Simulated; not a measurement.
# Scatterers in a linear Cu chain, part 5 of 6

Aim: how strongly do single defects scatter electrons in this chain?

DFT LDA, plane waves, PAW; relaxation of a chain's period (the session's first sound run).

So far, transmission at the energy nearest the Fermi level, one spin: step 5 (transmission between the leads, 14 atoms, defect C set into the chain) 0.633; step 7 (transmission between the leads, 13 atoms, defect one atom moved sideways, not …) 1.000.

## 9. Relaxation of the scattering region, k-mesh 1×1×3, defect F placed at the side, top site

This step: DFT LDA, plane waves, PAW; relaxation of a junction in a chain, ends held.

System of this step: linear Cu chain, F placed at the side, top site. The cell holds 14 atoms: 13 Cu and 1 F. Its edges and angles: a = 7.500 Å, b = 7.500 Å, c = 28.793 Å, α = 90.0°, β = 90.0°, γ = 90.0°. Regions: held atoms, 7 atoms (7 Cu); free atoms, 7 atoms (6 Cu and 1 F). Vacuum lies along a and b. The structure's axis is c.

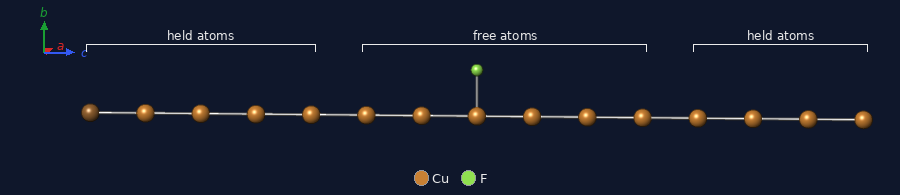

The cell of this step (copper orange, fluorine green). Some periodic images of atoms are drawn too.

7 atoms at the defect are free to relax, while 7 stay where the perfect chain has them, so that the ends still repeat as a lead.

input.yaml

```yaml
crystal:
  lattice:
    - [7.5, 0.0, 0.0]
    - [0.0, 7.5, 0.0]
    - [0.0, 0.0, 28.7925090925]
  atoms:
    - { symbol: Cu, position: [0.5, 0.5, 0.0] }
    - { symbol: Cu, position: [0.5, 0.5, 0.076923077] }
    - { symbol: Cu, position: [0.5, 0.5, 0.153846154] }
    - { symbol: Cu, position: [0.5, 0.5, 0.230769231] }
    - { symbol: Cu, position: [0.5, 0.5, 0.307692308] }
    - { symbol: Cu, position: [0.5, 0.5, 0.384615385] }
    - { symbol: Cu, position: [0.5, 0.5, 0.461538462] }
    - { symbol: Cu, position: [0.5, 0.5, 0.538461538] }
    - { symbol: Cu, position: [0.5, 0.5, 0.615384615] }
    - { symbol: Cu, position: [0.5, 0.5, 0.692307692] }
    - { symbol: Cu, position: [0.5, 0.5, 0.769230769] }
    - { symbol: Cu, position: [0.5, 0.5, 0.846153846] }
    - { symbol: Cu, position: [0.5, 0.5, 0.923076923] }
    - { symbol: F, position: [0.5, 0.74444, 0.461538462] }
kpoints:
  mp_grid: { grid: [1, 1, 3] }
scf:
  occupations: { method: fermi_dirac, width: 0.05 }
hamiltonian:
  xc: lda
relax:
  constraints: [{ sites: [0, 1, 2, 3, 10, 11, 12] }]
  f_tol: 0.03
  max_steps: 40
```

The run is started by

```console
$ dft run input.yaml --threads 4 --pin off --max-ram 8192MiB --backend cpu --events-out ev --progress --plain --runs-dir out
```

Numbers of over 12 decimals in the logs are rounded to 6 here.

Output:

```text
Warning: crystal.symmetry: narrowed to the stabiliser of the relax constraints — unitary ops 4 → 2; lowered at sites 3, 9 (the operations that carried what is held of a site onto what its image site leaves free; the constrained walk keeps no symmetry that its constraints do not admit)
[...]
Crystal: 14 atoms, lattice volume = 1619.579 Å³
Basis set: ecut = 420 eV, 31649 PW (Γ)
Bands: 153, of which v1, the nominal top of the filled ones, is band 127 counted from 1 (126 counted from 0)
Symmetry: 2 space group operations
k-points: 2 of 3 (time reversal used)
[...]
SCF iter   1: F=—  HF=-85983.750228 eV  |F-HF|=—  |Δ(HF+E_count)|=         —  Δρ=7.83e-3  dr2=1.54e0  ethr=1.77e-3  ⟨swp⟩=6.5  Hψ=1225  notcnv=0  defer=9
[...]
SCF iter  12: F=-85983.706600 eV  HF=-85983.706615 eV  |F-HF|=1.53e-5  |Δ(HF+E_count)|=   1.44e-6  Δρ=3.06e-5  dr2=1.68e-5  ethr=8.86e-9  ⟨swp⟩=4.0  Hψ=790  notcnv=0
SCF 1 converged in 12 iterations: F = -85983.706600 eV  dr2 = 1.68e-5
[...]
relax step   1: F+E_penalty+E_count = -85983.70659980 eV  Δ(F+E_penalty+E_count) = +0.000e0 eV  max|allowed force component| = 1.718e0 eV/Å  Δτ_max = 0.0000 Å  (12 SCF iters, dr2 threshold 2.25e-5 eV, accepted)
[...]
SCF iter   8: F=-85983.795496 eV  HF=-85983.795530 eV  |F-HF|=3.41e-5  |Δ(HF+E_count)|=   7.74e-6  Δρ=3.88e-5  dr2=4.50e-5  ethr=3.94e-8  ⟨swp⟩=2.0  Hψ=852  notcnv=0
SCF 2 converged in 8 iterations: F = -85983.795496 eV  dr2 = 4.50e-5
relax step   2: F+E_penalty+E_count = -85983.79549608 eV  Δ(F+E_penalty+E_count) = -8.890e-2 eV  max|allowed force component| = 1.155e0 eV/Å  Δτ_max = 0.0689 Å  (8 SCF iters, dr2 threshold 1.00e-4 eV, accepted)
[...]
SCF iter  10: F=-85983.957908 eV  HF=-85983.957912 eV  |F-HF|=4.16e-6  |Δ(HF+E_count)|=   1.86e-5  Δρ=4.73e-5  dr2=2.93e-5  ethr=3.28e-8  ⟨swp⟩=3.0  Hψ=930  notcnv=0
SCF 3 converged in 10 iterations: F = -85983.957908 eV  dr2 = 2.93e-5
relax step   3: F+E_penalty+E_count = -85983.95790823 eV  Δ(F+E_penalty+E_count) = -1.624e-1 eV  max|allowed force component| = 1.208e0 eV/Å  Δτ_max = 0.1977 Å  (10 SCF iters, dr2 threshold 8.34e-5 eV, accepted)
[... from here on, the SCF cycles and remarks between the steps are left out ...]
relax step   4: F+E_penalty+E_count = -85984.16600340 eV  Δ(F+E_penalty+E_count) = -2.081e-1 eV  max|allowed force component| = 1.666e0 eV/Å  Δτ_max = 0.1953 Å  (10 SCF iters, dr2 threshold 1.00e-4 eV, accepted)
relax step   5: F+E_penalty+E_count = -85984.35713964 eV  Δ(F+E_penalty+E_count) = -1.911e-1 eV  max|allowed force component| = 1.834e0 eV/Å  Δτ_max = 0.1996 Å  (10 SCF iters, dr2 threshold 1.00e-4 eV, accepted)
relax step   6: F+E_penalty+E_count = -85984.52113935 eV  Δ(F+E_penalty+E_count) = -1.640e-1 eV  max|allowed force component| = 7.571e-1 eV/Å  Δτ_max = 0.1950 Å  (11 SCF iters, dr2 threshold 1.00e-4 eV, accepted)
relax step   7: F+E_penalty+E_count = -85984.62059922 eV  Δ(F+E_penalty+E_count) = -9.946e-2 eV  max|allowed force component| = 6.667e-1 eV/Å  Δτ_max = 0.2000 Å  (8 SCF iters, dr2 threshold 9.77e-5 eV, accepted)
relax step   8: F+E_penalty+E_count = -85984.70381056 eV  Δ(F+E_penalty+E_count) = -8.321e-2 eV  max|allowed force component| = 2.770e-1 eV/Å  Δτ_max = 0.1924 Å  (8 SCF iters, dr2 threshold 7.57e-5 eV, accepted)
relax step   9: F+E_penalty+E_count = -85984.72638294 eV  Δ(F+E_penalty+E_count) = -2.257e-2 eV  max|allowed force component| = 7.433e-2 eV/Å  Δτ_max = 0.2000 Å  (9 SCF iters, dr2 threshold 1.32e-5 eV, accepted)
relax step  10: F+E_penalty+E_count = -85984.73019908 eV  Δ(F+E_penalty+E_count) = -3.816e-3 eV  max|allowed force component| = 6.194e-2 eV/Å  Δτ_max = 0.1797 Å  (17 SCF iters, accepted)
relax step  11: F+E_penalty+E_count = -85984.73526779 eV  Δ(F+E_penalty+E_count) = -5.069e-3 eV  max|allowed force component| = 2.608e-2 eV/Å  Δτ_max = 0.0803 Å  (13 SCF iters, accepted)
SCF iter   1: F=—  HF=-85984.740761 eV  |F-HF|=—  |Δ(HF+E_count)|=         —  Δρ=1.20e-3  dr2=1.23e-2  ethr=6.03e-5  ⟨swp⟩=3.0  Hψ=562  notcnv=0  defer=29
[...]
SCF iter  11: F=-85984.735812 eV  HF=-85984.735812 eV  |F-HF|=7.18e-8  |Δ(HF+E_count)|=   7.12e-9  Δρ=2.29e-6  dr2=8.99e-8  ethr=3.94e-11  ⟨swp⟩=3.5  Hψ=794  notcnv=0
SCF 12 converged in 11 iterations: F = -85984.735812 eV  dr2 = 8.99e-8
relax step  12: F+E_penalty+E_count = -85984.73581226 eV  Δ(F+E_penalty+E_count) = -5.445e-4 eV  max|allowed force component| = 2.721e-2 eV/Å  Δτ_max = 0.0411 Å  (11 SCF iters, accepted)
SCF converged after 11 iterations
Free energy (F): -85984.735812 eV
[...]
Internal energy: -85984.602614 eV  (E = F + TS)
E sigma→0 (E₀):  -85984.669213 eV
Entropy (-TS):   -0.133199 eV (-9.514 meV/atom)
Fermi energy:    -3.363013 eV
[...]
--- Forces (eV/Å), atoms counted from 1 ---
  atom   1  Cu     0.00000000    -0.00079898     0.05977007
  atom   2  Cu     0.00000000    -0.03516111    -0.07308032
  atom   3  Cu     0.00000000    -0.02249456     0.12349051
  atom   4  Cu     0.00000000     0.05838296     0.84196743
  atom   5  Cu     0.00000000     0.00671244     0.00545982
  atom   6  Cu     0.00000000    -0.00352637    -0.02720871
  atom   7  Cu     0.00000000    -0.01606551    -0.00190527
  atom   8  Cu     0.00000000    -0.00724424     0.01630831
  atom   9  Cu     0.00000000     0.00193841    -0.00056808
  atom  10  Cu     0.00000000    -0.00336105    -0.00001564
  atom  11  Cu     0.00000000    -0.02169530    -0.92079778
  atom  12  Cu     0.00000000     0.00797791     0.02811018
  atom  13  Cu     0.00000000     0.01517153    -0.05621504
  atom  14  F      0.00000000     0.02018031     0.00466495
  max |Σ_I F_I| component: 1.96e-5 eV/Å
--- Relaxed structure (12 steps of the walk, 12 accepted, 0 SCFs on fresh bases) ---
  F+E_penalty+E_count = -85984.73581226 eV   max|allowed force component| = 2.721e-2 eV/Å
  atoms:
    - { symbol: Cu, position: [0.5, 0.5, 7.142856246953955e-11] }
    - { symbol: Cu, position: [0.5, 0.5, 0.076923] }
    - { symbol: Cu, position: [0.5, 0.5, 0.153846] }
    - { symbol: Cu, position: [0.5, 0.5, 0.230769] }
    - { symbol: Cu, position: [0.5, 0.441057, 0.314470] }
    - { symbol: Cu, position: [0.5, 0.527838, 0.391960] }
    - { symbol: Cu, position: [0.5, 0.350480, 0.460409] }
    - { symbol: Cu, position: [0.5, 0.536587, 0.526825] }
    - { symbol: Cu, position: [0.5, 0.454826, 0.604583] }
    - { symbol: Cu, position: [0.5, 0.528629, 0.686212] }
    - { symbol: Cu, position: [0.5, 0.5, 0.769231] }
    - { symbol: Cu, position: [0.5, 0.5, 0.846154] }
    - { symbol: Cu, position: [0.5, 0.5, 0.923077] }
    - { symbol: F, position: [0.5, 0.608521, 0.458736] }
```

Run time: 1.9 min. Hardware: 4 threads of Intel Xeon Platinum 8259CL at 2.50GHz (Skylake/Cascade Lake), shared host; peak memory 2.2 GiB.

This run has no spin polarisation, although Cu can carry a moment.

Step by step:

| step | energy less that of the first step (eV) | largest force component (eV/Å) |
| --- | --- | --- |
| 1 | 0.0000 | 1.7181 |
| 2 | -0.0889 | 1.1552 |
| 3 | -0.2513 | 1.2076 |
| 4 | -0.4594 | 1.6663 |
| 5 | -0.6505 | 1.8342 |
| 6 | -0.8145 | 0.7571 |
| 7 | -0.9140 | 0.6667 |
| 8 | -0.9972 | 0.2770 |
| 9 | -1.0198 | 0.0743 |
| 10 | -1.0236 | 0.0619 |
| 11 | -1.0287 | 0.0261 |
| 12 | -1.0292 | 0.0272 |

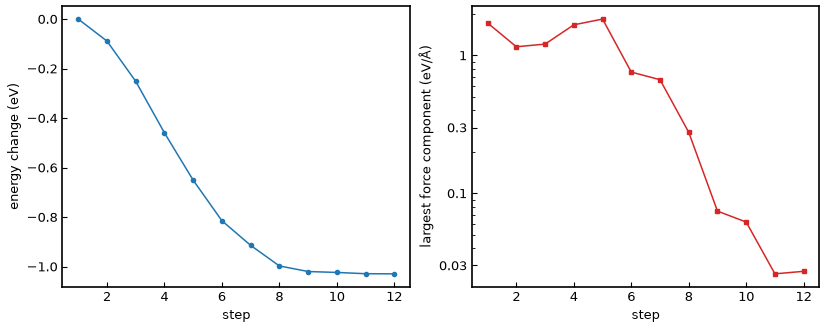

Energy and largest force along the relaxation.

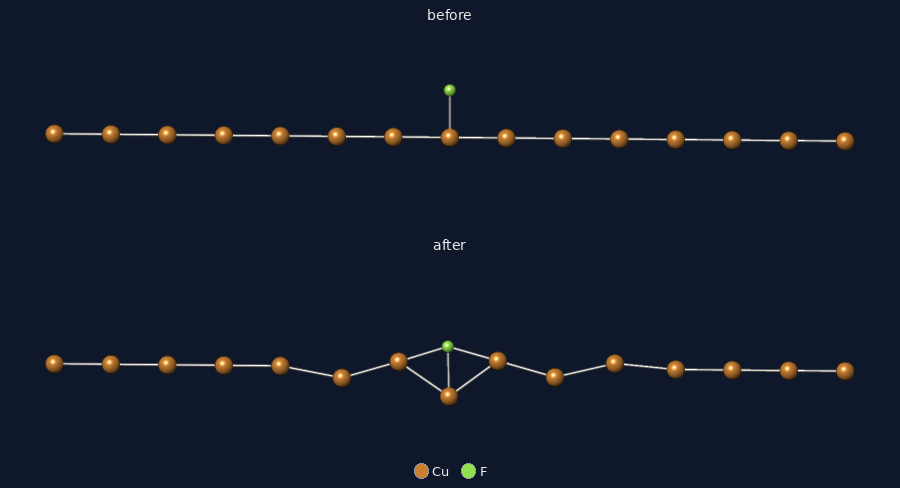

Before and after, at one scale.

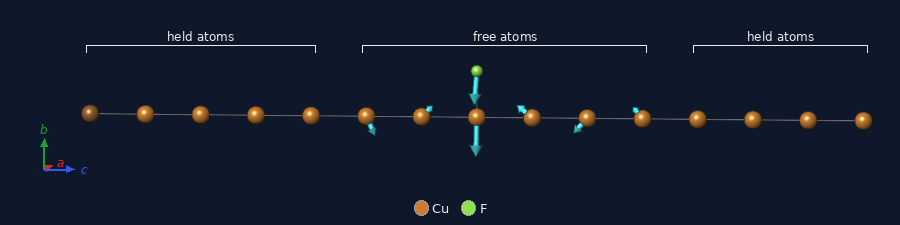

Displacements in the relaxation, exaggerated; the longest in the cell stands for 1.12 Å. Some periodic images of atoms are drawn too.

The atoms that moved most (Å):

| atom | dx | dy | dz | length |
| --- | --- | --- | --- | --- |
| Cu7 | 0.000 | -1.121 | -0.033 | 1.122 |
| F14 | 0.000 | -1.019 | -0.081 | 1.023 |
| Cu5 | 0.000 | -0.442 | 0.195 | 0.483 |
| Cu9 | 0.000 | -0.339 | -0.311 | 0.460 |
| Cu8 | 0.000 | 0.274 | -0.335 | 0.433 |
| Cu6 | 0.000 | 0.209 | 0.211 | 0.297 |
| Cu10 | 0.000 | 0.215 | -0.176 | 0.277 |

Numbers from this step:

```
energy at zero smearing : -85984.6692 eV
```

The largest force component on a free atom ends at 0.027 eV/Å, under the limit of 0.03. F ends nearest to Cu at 1.94 Å, Cu at 2.02 Å and Cu at 2.03 Å. 3 atoms of the wire itself, hydrogen apart, moved by over 0.45 Å, up to 1.12 Å.

## 10. The open system, 14 atoms, defect F placed at the side, top site

This step: DFT LDA, plane waves, PAW; transmission of a junction in a chain.

The transmission is computed for this geometry in the same way.

input.yaml

```yaml
crystal:
  lattice:
    - [7.5, 0.0, 0.0]
    - [0.0, 7.5, 0.0]
    - [0.0, 0.0, 28.7925090925]
  atoms:
    - { symbol: Cu, position: [0.5, 0.5, 1.0e-10] }
    - { symbol: Cu, position: [0.5, 0.5, 0.0769230771] }
    - { symbol: Cu, position: [0.5, 0.5, 0.1538461541] }
    - { symbol: Cu, position: [0.5, 0.5, 0.2307692311] }
    - { symbol: Cu, position: [0.5, 0.4410569367, 0.3144696586] }
    - { symbol: Cu, position: [0.5, 0.5278384898, 0.3919597095] }
    - { symbol: Cu, position: [0.5, 0.3504802297, 0.4604094786] }
    - { symbol: Cu, position: [0.5, 0.5365871577, 0.5268247104] }
    - { symbol: Cu, position: [0.5, 0.4548264436, 0.6045828883] }
    - { symbol: Cu, position: [0.5, 0.5286288511, 0.6862120627] }
    - { symbol: Cu, position: [0.5, 0.5, 0.7692307691] }
    - { symbol: Cu, position: [0.5, 0.5, 0.8461538461] }
    - { symbol: Cu, position: [0.5, 0.5, 0.9230769231] }
    - { symbol: F, position: [0.5, 0.6085211127, 0.458735643] }
kpoints:
  mp_grid: { grid: [1, 1, 5] }
scf:
  occupations: { method: fermi_dirac, width: 0.05 }
hamiltonian:
  xc: lda
output:
  transmission:
    e_range: [-2, 2]
    de: 0.035
    kmesh: [1, 1]
    reduced_basis: true
    leads: [[12, 0]]
  dos: { projected: true, e_range: [-4, 3] }
  write_potential: true
  write_density: true
  volumetric_format: npy
```

Output:

```text
[...]
Crystal: 14 atoms, lattice volume = 1619.579 Å³
Basis set: ecut = 420 eV, 31649 PW (Γ)
Bands: 153, of which v1, the nominal top of the filled ones, is band 127 counted from 1 (126 counted from 0)
Symmetry: 2 space group operations
[...]
k-points: 3 of 5 (time reversal used)
[...]
SCF iter   1: F=—  HF=-85984.813951 eV  |F-HF|=—  |Δ(HF+E_count)|=         —  Δρ=8.01e-3  dr2=8.09e-1  ethr=1.77e-3  ⟨swp⟩=7.3  Hψ=1986  notcnv=0  defer=31
[...]
SCF iter  18: F=-85984.734817 eV  HF=-85984.734817 eV  |F-HF|=3.69e-8  |Δ(HF+E_count)|=   1.39e-8  Δρ=2.14e-6  dr2=8.75e-8  ethr=3.94e-11  ⟨swp⟩=11.3  Hψ=1730  notcnv=0
SCF 1 converged in 18 iterations: F = -85984.734817 eV  dr2 = 8.75e-8
[...]
transmission: 36 of 216 steps passed
transmission: 72 of 216 steps passed
[...]
transmission: 216 of 216 steps passed
SCF converged after 18 iterations
Free energy (F): -85984.734817 eV
[...]
Internal energy: -85984.598397 eV  (E = F + TS)
E sigma→0 (E₀):  -85984.666607 eV
Entropy (-TS):   -0.136420 eV (-9.744 meV/atom)
Fermi energy:    -3.364101 eV
[...]
--- Band table (eV) ---
  k-point 0: bands = [... 123 lower, -3.5903, -3.5207, -3.4861, -3.4744, -3.3794, -2.4939, -2.4538, -1.3260, ... 22 higher]
  k-point 1: bands = [... 123 lower, -3.6029, -3.5212, -3.4862, -3.4738, -3.3190, -2.7124, -2.2180, -1.4261, ... 22 higher]
  k-point 2: bands = [... 123 lower, -3.6072, -3.5215, -3.4864, -3.4729, -3.2013, -2.9046, -1.9743, -1.6267, ... 22 higher]
--- Transmission ---
  basis      : 497 plane waves across, 36 finite elements along
  points     : 1, standing for a mesh of 1 x 1
[...]
filled         : 45.2 meV over the level at which it is neutral
    channels       : 1.000000e0 a spin
[...]
junction   : crystal 0 to crystal 0, 0.41 to 26.99 Å
    transmission   : 3.826502e-1 a spin
[...]
conductance    : 5.2874e13 S/m² at 300 K (5.3653e13 on every other energy)
[...]
resistance     : 1.2508e-2 Ω µm² beyond half of each lead's own
```

Wall time 64 s (4 threads); peak memory 3.2 GiB.

Numbers from this step:

```
energy at zero smearing                                      : -85984.6666 eV
transmission at the energy nearest the Fermi level, one spin : 0.3827
step of the lead's Hamiltonian                               : 8.8 meV
conductance of the junction                                  : 0.3839 G₀
```

Transmission, one spin against energy, zero at the Fermi level:

| energy (eV) | transmission, one spin |
| --- | --- |
| -2.000 | 0.270 |
| -1.790 | 0.304 |
| -1.615 | 0.294 |
| -1.405 | 0.991 |
| -1.370 | 1.27 |
| -1.195 | 0.660 |
| -1.055 | 1.44 |
| -0.985 | 0.900 |
| -0.845 | 1.36 |
| -0.810 | 1.20 |
| -0.600 | 0.672 |
| -0.530 | 0.914 |
| -0.390 | 0.585 |
| -0.215 | 0.252 |
| -0.005 | 0.383 |
| 0.205 | 0.530 |
| 0.415 | 0.690 |
| 0.590 | 0.830 |
| 0.800 | 0.960 |
| 0.975 | 0.999 |
| 1.010 | 0.998 |
| 1.185 | 0.957 |
| 1.395 | 0.856 |
| 1.605 | 0.729 |
| 1.815 | 0.580 |

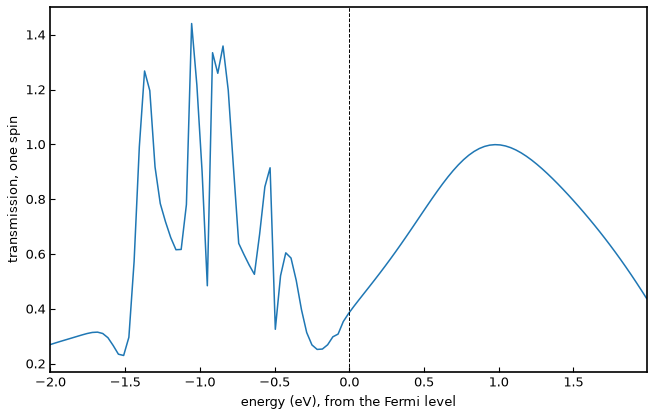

Transmission, one spin against energy.

Table of open channels of the lead, one spin by energy, zero at the Fermi level:

| energy (eV) | open channels of the lead, one spin |
| --- | --- |
| -2.0000 | 3 |
| -1.7550 | 3 |
| -1.5100 | 3 |
| -1.2650 | 3 |
| -0.9850 | 6 |
| -0.7400 | 6 |
| -0.4950 | 4 |
| -0.2500 | 4 |
| -0.0050 | 1 |
| 0.2400 | 1 |
| 0.4850 | 1 |
| 0.7650 | 1 |
| 1.0100 | 1 |
| 1.2550 | 1 |
| 1.5000 | 1 |
| 1.7450 | 1 |

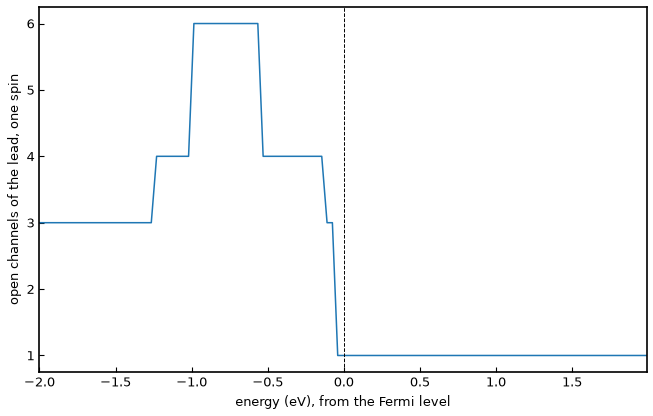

Open channels of the lead, one spin against energy.

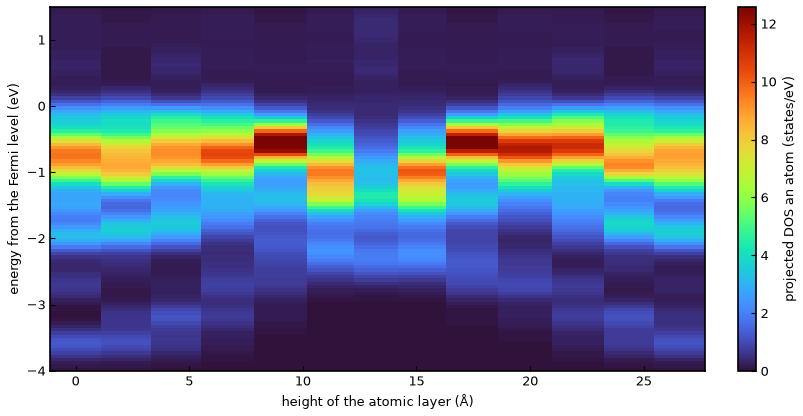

Projected DOS an atom over height of the atomic layer and energy from the Fermi level. Layers: Cu Cu Cu Cu Cu Cu CuF Cu Cu Cu Cu Cu Cu (hydrogen named only where alone); broadened by a Gaussian of 0.15 eV, since few k-points sample the long cell.

The conductance is 0.384 G₀, with 1 channel a spin open in the lead. The lead's Hamiltonian steps by 8.8 meV, which the program lets pass, though it counts in the error estimate. The largest term of the program's error estimate is 10 %.

(Continued in part 6 of 6.)

[Logs are printed without paths, hosts, clocks, repeated set-up lines and the standing remarks that a program may print on its own settings, such as how far it seeks lower states.]

[Hosts, paths, dates, database ids (printed as entryN), source tags and the programs' standing remarks are cut or masked in the printed files.]
